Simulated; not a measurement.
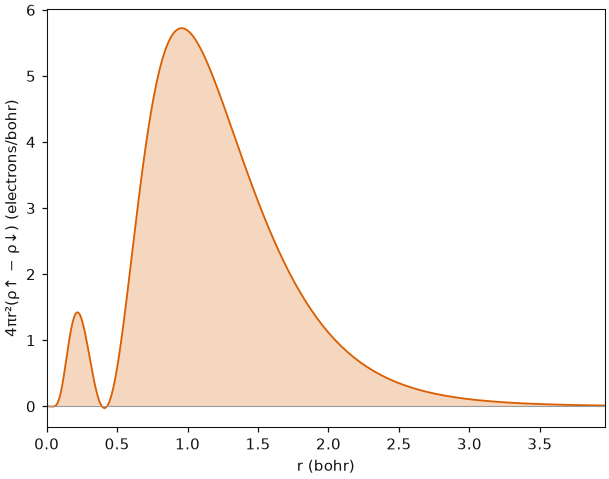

Am³⁺ (Z = 95, 92 electrons) in the configuration [Rn] 5f6 (high spin). Level of theory: scalar-relativistic Kohn-Sham, PBE, spin-polarised, spherical densities, point nucleus. Computed with the in-house radial solver.

The plot shows the radial spin density.

> Read the plot.

The curve integrates to 6 unpaired electrons, held by 5f (+6). Its largest value, 5.72 electrons/bohr, lies near r = 0.96 bohr. Regions of the opposite sign are negligible.

The run behind this took 0.38 s of wall time on one thread (processor not recorded).
